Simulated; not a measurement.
# Work function of K(110) under Si

PBE in the unnamed code; the work function is that of the covered face.

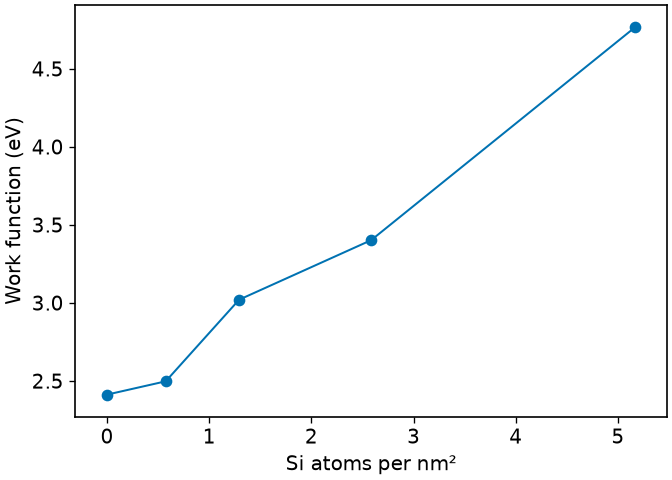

The clean face has 2.41 eV. With Si the work function rises to 4.77 eV at 5.2 per nm², the densest layer that was run. Si was placed on top of metal atoms in every run. Whether layers this dense form on the real surface, or with other sites, isn't tested.

| Si per nm² | work function (eV) |
| --- | --- |
| 0.00 | 2.41 |
| 0.57 | 2.50 |
| 1.29 | 3.02 |
| 2.59 | 3.40 |
| 5.17 | 4.77 |

Unless a measurement is named, the values are calculated.

Measured cost of this study's runs, whether or not they are used above (unnamed code, PBE, cutoff 420 eV), all on 4 threads of Intel Xeon Platinum 8259CL at 2.50GHz (Skylake/Cascade Lake), shared host:

| run | formula | atoms | k-mesh | wall time |
| --- | --- | --- | --- | --- |
| relaxation of atoms | K | 4 | 7×7×1 | 10 s |
| relaxation of atoms | K36Si | 37 | 3×3×1 | 65 min |
| relaxation of atoms and DOS | K16Si | 17 | 4×4×1 | 11 min |
| relaxation of atoms and DOS | K8Si | 18 | 4×4×1 | 13 min |
| relaxation of atoms | K4Si | 5 | 7×7×1 | 31 s |
